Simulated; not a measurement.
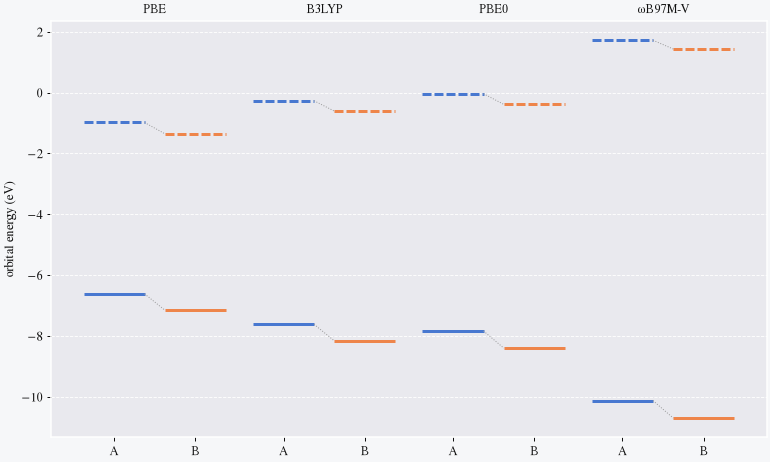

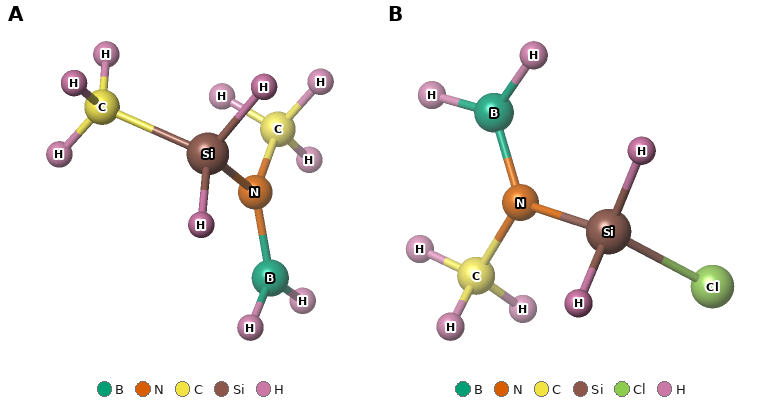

One change: A, C₂H₁₀BNSi (SMILES BN(C)[SiH2]C), becomes B, CH₇BClNSi (SMILES BN(C)[SiH2]Cl). CH₃ on Si is replaced by Cl. HOMO (solid) and LUMO (dashed) computed in def2-TZVPP at PBE0-D4/def2-TZVP geometries, both minima by their frequencies, gas phase. Empty levels above zero depend strongly on the basis.

### What does the change do to HOMO and LUMO?

PBE: the HOMO falls by 0.54 eV, the LUMO falls by 0.37 eV, and the separation goes from 5.63 to 5.80 eV. B3LYP: the HOMO falls by 0.55 eV, the LUMO falls by 0.34 eV, and the separation goes from 7.35 to 7.55 eV. PBE0: the HOMO falls by 0.57 eV, the LUMO falls by 0.35 eV, and the separation goes from 7.80 to 8.01 eV. ωB97M-V: the HOMO falls by 0.58 eV, the LUMO falls by 0.29 eV, and the separation goes from 11.85 to 12.13 eV.

### Do the functionals agree on the effect?

They agree on the direction for both levels; the HOMO shift lies between −0.58 and −0.54 eV and the LUMO shift between −0.37 and −0.29 eV, while the separations themselves differ by up to 6.3 eV between functionals.

Note: one conformer of each flexible molecule.
